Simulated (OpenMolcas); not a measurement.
**A workflow on SiH3O (SMILES O[SiH2])**

Aim: the energy (UHF/STO-3G), then the energy (CASSCF(3,3)/STO-3G), then a single-point energy (CASPT2(3,3)/STO-3G), then a single-point energy (SC-NEVPT2(3,3)/STO-3G), then the energy (MRCI(3,3)/STO-3G) of SiH3O. 

The calculation is run with OpenMolcas 26.06.

## (1) The molecule

SiH3O has 5 atoms, charge 0, and is taken as a doublet. SMILES: `O[SiH2]`. The Si2–H4 distance was set to 2.552 Å, away from the relaxed value. At this shape a bond of the SMILES string is far longer than usual.

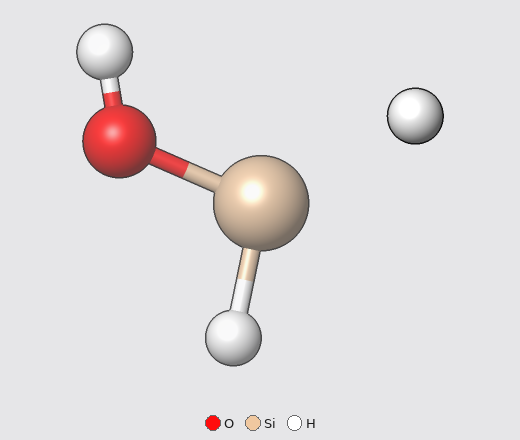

Viewed from a chosen angle; oxygen red, silicon light orange, hydrogen white.

## (2) A single-point energy at UHF/STO-3G (run 1)

Contents of step1.input:

```
* H3OSi Hartree-Fock

&GATEWAY
 BasLib
 $CurrDir
 Coord
 5
 angstrom
 O        1.492356       0.012880       1.148569
 Si       0.936976       0.788590      -0.183831
 H        1.660736      -0.924020       1.164909
 H       -1.244820      -0.253580      -1.000760
 H        0.894936       2.162680       0.271549
 Basis
 STO-3G
 Group
 NoSym

&SEWARD

&SCF
 UHF
 Spin
 2
 Scramble
 0.25
 PrOrbitals
 1 1
```

The basis set STO-3G is read from a file made from the Basis Set Exchange's data (not shown).

Started as:

```
$ export MOLCAS_MEM=1860
$ pymolcas step1.input > step1.log
```

Output (excerpt; [...] marks lines left out):

```text
--- Start Module: gateway ---
[...]
--- Stop Module: gateway /rc=_RC_ALL_IS_WELL_ ---
--- Start Module: seward ---
[...]
      Basis functions           17
--- Stop Module: seward /rc=_RC_ALL_IS_WELL_ ---
--- Start Module: scf ---
[...]
       Convergence after  17 Iterations
[...]
::    Total SCF energy                               -361.0171349312
[...]
      Total spin, S                                     0.5739453901
[...]
      Total electronic charge=   25.000000
      Total            charge=   -0.000000
[...]
      Dipole Moment (debye):
      Origin of the operator (angstrom)=    1.0938    0.4950    0.2908
                   X=  2.6568E-01               Y= -9.0334E-01               Z= -4.5575E-01           Total=  1.0461E+00
      Quadrupole Moment (debye*angstrom):
[...]
--- Stop Module: scf /rc=_RC_ALL_IS_WELL_ ---
[...]
```

Wall time 1.8 s (1 thread of Intel Xeon Platinum 8488C (Sapphire Rapids), shared host); peak memory 0.37 GiB.

## (3) The energy at CASSCF(3,3)/STO-3G (run 2)

Contents of step2.input:

```
&GATEWAY
BasLib = $CurrDir
Coord
5
angstrom
O        1.492356       0.012880       1.148569
Si       0.936976       0.788590      -0.183831
H        1.660736      -0.924020       1.164909
H       -1.244820      -0.253580      -1.000760
H        0.894936       2.162680       0.271549
Basis = STO-3G
Group = NoSym
&SEWARD
&RASSCF
FileOrb = $CurrDir/step1.UnaOrb
Spin = 2
Nactel = 3 0 0
Inactive = 11
Ras2 = 3
OrbListing = Nothing
```

The basis set STO-3G is read from a file made from the Basis Set Exchange's data (not shown).

Started as:

```
$ export MOLCAS_MEM=1860
$ pymolcas step2.input > step2.log
```

Output (excerpt; [...] marks lines left out):

```text
--- Start Module: gateway ---
[...]
--- Stop Module: gateway /rc=_RC_ALL_IS_WELL_ ---
--- Start Module: seward ---
[...]
      Basis functions           17
--- Stop Module: seward /rc=_RC_ALL_IS_WELL_ ---
--- Start Module: rasscf ---
[...]
      Number of active orbitals                  3
[...]
      Spin quantum number                      0.5
[...]
      Active orbitals                            3
[...]
      Number of CSFs                             8
[...]
      Number of root(s) required                 1
[...]
      Convergence after 14 iterations
[...]
      printout of CI-coefficients larger than  0.05 for root  1
      energy=    -361.026062
      conf/sym  111     Coeff  Weight
             1  2u0   0.96934 0.93962
             4  udu   0.18047 0.03257
             6  uud   0.10423 0.01086
             8  0u2   0.12831 0.01646
      Natural orbitals and occupation numbers for root  1
      sym 1:   1.923022   0.999858   0.077120
      ************************************************************************************************************************
      *                                                    Final results                                                     *
[...]
::    RASSCF root number  1 Total energy:   -361.02606232
[...]
      Total electronic charge=   25.000000
      Total            charge=   -0.000000
[...]
      Dipole Moment (debye):
      Origin of the operator (angstrom)=    1.0938    0.4950    0.2908
                   X=  2.4440E-01               Y= -9.0299E-01               Z= -5.3311E-01           Total=  1.0767E+00
      Quadrupole Moment (debye*angstrom):
[...]
--- Stop Module: rasscf /rc=_RC_ALL_IS_WELL_ ---
[...]
```

Run time: 1.9 s. Hardware: 1 thread of Intel Xeon Platinum 8488C (Sapphire Rapids), shared host; peak memory 0.37 GiB.

## (4) A single-point energy at CASPT2(3,3)/STO-3G (run 3)

Contents of step3.input:

```
>>> EXPORT MOLCAS_PRINT=2

&GATEWAY
  BASLIB
  $CurrDir
  COORD
  5
  angstrom
  O        1.492356       0.012880       1.148569
  Si       0.936976       0.788590      -0.183831
  H        1.660736      -0.924020       1.164909
  H       -1.244820      -0.253580      -1.000760
  H        0.894936       2.162680       0.271549
  BASIS
  STO-3G
  GROUP
  NoSym

&SEWARD

&RASSCF
  FILEORB
  $CurrDir/step2.RasOrb
  SPIN
  2
  NACTEL
  3 0 0
  INACTIVE
  11
  RAS2
  3
  ORBLISTING
  Nothing

&CASPT2
  IMAGINARY
  0.1
  FROZEN
  6
```

The basis set STO-3G is read from a file made from the Basis Set Exchange's data (not shown).

Started as:

```
$ export MOLCAS_MEM=1860
$ pymolcas step3.input > step3.log
```

Output (excerpt; [...] marks lines left out):

```text
--- Start Module: gateway ---
[...]
--- Stop Module: gateway /rc=_RC_ALL_IS_WELL_ ---
[...]
      Basis functions           17
[...]
--- Start Module: rasscf ---
[...]
      Number of active orbitals                  3
[...]
      Spin quantum number                      0.5
[...]
      Active orbitals                            3
[...]
      Number of CSFs                             8
[...]
      Number of root(s) required                 1
[...]
      Convergence after  4 iterations
[...]
      printout of CI-coefficients larger than  0.05 for root  1
      energy=    -361.026062
      conf/sym  111     Coeff  Weight
             1  2u0   0.96934 0.93961
             4  udu   0.18047 0.03257
             6  uud   0.10423 0.01086
             8  0u2   0.12831 0.01646
      Natural orbitals and occupation numbers for root  1
      sym 1:   1.923021   0.999858   0.077121
      ************************************************************************************************************************
      *                                                    Final results                                                     *
[...]
::    RASSCF root number  1 Total energy:   -361.02606232
[...]
      Total electronic charge=   25.000000
      Total            charge=   -0.000000
[...]
      Dipole Moment (debye):
      Origin of the operator (angstrom)=    1.0938    0.4950    0.2908
                   X=  2.4442E-01               Y= -9.0297E-01               Z= -5.3309E-01           Total=  1.0767E+00
      Quadrupole Moment (debye*angstrom):
[...]
--- Stop Module: rasscf /rc=_RC_ALL_IS_WELL_ ---
--- Start Module: caspt2 ---
[...]
 ###    WARNING: User changed nr of frozen orbitals.                         ###
 ###############################################################################
[...]
      E2 (Variational):          -0.0638860680
      Total energy:            -361.0899483858
[...]
      Reference weight:           0.96981
[...]
::    CASPT2 Root  1     Total energy:   -361.08994839
[...]
--- Stop Module: caspt2 /rc=_RC_ALL_IS_WELL_ ---
[...]
```

It took 1.9 s on 1 thread of Intel Xeon Platinum 8488C (Sapphire Rapids), shared host; peak memory 0.37 GiB.

## (5) The energy at SC-NEVPT2(3,3)/STO-3G (run 4)

Contents of step4.inp:

```
* H3OSi NEVPT2
>>> EXPORT MOLCAS_PRINT=2

&GATEWAY
 BasLib=$CurrDir
 Coord
 5
 angstrom
 O        1.492356       0.012880       1.148569
 Si       0.936976       0.788590      -0.183831
 H        1.660736      -0.924020       1.164909
 H       -1.244820      -0.253580      -1.000760
 H        0.894936       2.162680       0.271549
 Basis=STO-3G
 Group=NoSym

&SEWARD

&RASSCF
 FileOrb=$CurrDir/step2.RasOrb
 Spin=2
 Nactel=3 0 0
 Inactive=11
 Ras2=3
 OrbListing=Nothing

&CASPT2
 SC-NEVPT2
 Frozen=6
```

The basis set STO-3G is read from a file made from the Basis Set Exchange's data (not shown).

Started as:

```
$ export MOLCAS_MEM=1860
$ pymolcas step4.inp > step4.log
```

Output (excerpt; [...] marks lines left out):

```text
--- Start Module: gateway ---
[...]
--- Stop Module: gateway /rc=_RC_ALL_IS_WELL_ ---
[...]
      Basis functions           17
[...]
--- Start Module: rasscf ---
[...]
      Number of active orbitals                  3
[...]
      Spin quantum number                      0.5
[...]
      Active orbitals                            3
[...]
      Number of CSFs                             8
[...]
      Number of root(s) required                 1
[...]
      Convergence after  4 iterations
[...]
      printout of CI-coefficients larger than  0.05 for root  1
      energy=    -361.026062
      conf/sym  111     Coeff  Weight
             1  2u0   0.96934 0.93961
             4  udu   0.18047 0.03257
             6  uud   0.10423 0.01086
             8  0u2   0.12831 0.01646
      Natural orbitals and occupation numbers for root  1
      sym 1:   1.923021   0.999858   0.077121
      ************************************************************************************************************************
      *                                                    Final results                                                     *
[...]
::    RASSCF root number  1 Total energy:   -361.02606232
[...]
      Total electronic charge=   25.000000
      Total            charge=   -0.000000
[...]
      Dipole Moment (debye):
      Origin of the operator (angstrom)=    1.0938    0.4950    0.2908
                   X=  2.4442E-01               Y= -9.0297E-01               Z= -5.3309E-01           Total=  1.0767E+00
      Quadrupole Moment (debye*angstrom):
[...]
--- Stop Module: rasscf /rc=_RC_ALL_IS_WELL_ ---
--- Start Module: caspt2 ---
[...]
 ###    WARNING: User changed nr of frozen orbitals.                         ###
 ###############################################################################
[...]
      E2 (Variational):          -0.0621660906
[...]
      E2 (Variational):          -0.0621186666
      Total energy:            -361.0881809844
[...]
      Reference weight:           0.97126
[...]
::    SC-NEVPT2 Root  1     Total energy:   -361.08818098
[...]
--- Stop Module: caspt2 /rc=_RC_ALL_IS_WELL_ ---
[...]
```

Wall time 1.8 s (1 thread of Intel Xeon Platinum 8488C (Sapphire Rapids), shared host); peak memory 0.37 GiB.

## (6) The energy at MRCI(3,3)/STO-3G (run 5)

Contents of step5.input:

```
* H3OSi MRCI

&GATEWAY
  BasLib = $CurrDir
  Coord
  5
  angstrom
  O        1.492356       0.012880       1.148569
  Si       0.936976       0.788590      -0.183831
  H        1.660736      -0.924020       1.164909
  H       -1.244820      -0.253580      -1.000760
  H        0.894936       2.162680       0.271549
  Basis = STO-3G
  Group = NoSym

&SEWARD

&RASSCF
  FileOrb = $CurrDir/step2.RasOrb
  Spin = 2
  Nactel = 3 0 0
  Inactive = 11
  Ras2 = 3
  OrbListing = Nothing

&MOTRA
  LumOrb
  Frozen = 6

&GUGA
  Electrons = 13
  Spin = 2
  Inactive = 5
  Active = 3
  CIAll = 1

&MRCI
  SDCI
```

The basis set STO-3G is read from a file made from the Basis Set Exchange's data (not shown).

Started as:

```
$ export MOLCAS_MEM=1860
$ pymolcas step5.input > step5.log
```

Output (excerpt; [...] marks lines left out):

```text
--- Start Module: gateway ---
[...]
--- Stop Module: gateway /rc=_RC_ALL_IS_WELL_ ---
[...]
      Basis functions           17
[...]
      Number of active orbitals                  3
[...]
      Spin quantum number                      0.5
[...]
      Active orbitals                            3
[...]
      Number of CSFs                             8
[...]
      Number of root(s) required                 1
[...]
      Convergence after  4 iterations
[...]
      printout of CI-coefficients larger than  0.05 for root  1
      energy=    -361.026062
      conf/sym  111     Coeff  Weight
             1  2u0   0.96934 0.93961
             4  udu   0.18047 0.03257
             6  uud   0.10423 0.01086
             8  0u2   0.12831 0.01646
      Natural orbitals and occupation numbers for root  1
      sym 1:   1.923021   0.999858   0.077121
      ************************************************************************************************************************
      *                                                    Final results                                                     *
[...]
::    RASSCF root number  1 Total energy:   -361.02606232
[...]
      Dipole Moment (debye):
      Origin of the operator (angstrom)=    1.0938    0.4950    0.2908
                   X=  2.4442E-01               Y= -9.0297E-01               Z= -5.3309E-01           Total=  1.0767E+00
      Quadrupole Moment (debye*angstrom):
[...]
      *** WARNING: Default frozen orbitals is overwritten by user input.
      *** Default values:   3
[...]
--- Start Module: guga ---
[...]
--- Stop Module: guga /rc=_RC_ALL_IS_WELL_ ---
--- Start Module: mrci ---
[...]
       (But an ACPF correction will be computed)
       USE THE DEFAULT ACPF G-VALUE GFAC=  0.15384615384615385
[...]
                      CI ENERGY:  -361.10700978
[...]
                ACPF CORRECTION:    -0.00445498
[...]
      Total electronic charge=   25.000000
      Total            charge=   -0.000000
[...]
     ACPF CORRECTION:     -0.00445498
[...]
  CI State   1     Total energy:   -361.10700978     QDav:     -0.00531820     QACPF:     -0.00445498
[...]
--- Stop Module: mrci /rc=_RC_ALL_IS_WELL_ ---
[...]
```

Wall time 2 s (1 thread of Intel Xeon Platinum 8488C (Sapphire Rapids), shared host); peak memory 0.37 GiB.

## (7) Results

| quantity | value |
| --- | --- |
| run 1, UHF/STO-3G: total energy | -361.01713 Eh |
| run 1, UHF/STO-3G: dipole moment | 1.05 D |
| run 1, UHF/STO-3G: HOMO energy (highest over α and β) | -5.69 eV |
| run 1, UHF/STO-3G: LUMO energy (lowest over α and β) | 6.48 eV |
| run 1, UHF/STO-3G: ⟨S²⟩ | 0.903 |
| run 2, CASSCF(3,3)/STO-3G: total energy | -361.02606 Eh |
| run 2, CASSCF(3,3)/STO-3G: dipole moment (CASSCF density) | 1.08 D |
| run 3, CASPT2(3,3)/STO-3G: total energy | -361.08995 Eh |
| run 3, CASPT2(3,3)/STO-3G: dipole moment (CASSCF density) | 1.08 D |
| run 4, SC-NEVPT2(3,3)/STO-3G: total energy | -361.08818 Eh |
| run 4, SC-NEVPT2(3,3)/STO-3G: dipole moment (CASSCF density) | 1.08 D |
| run 5, MRCI(3,3)/STO-3G: total energy | -361.10701 Eh |
| run 5, MRCI(3,3)/STO-3G: dipole moment (CASSCF density) | 1.08 D |

In words: ⟨S²⟩ (run 1, UHF/STO-3G) is 0.90 where a pure doublet has 0.75: the reference is spin-contaminated.
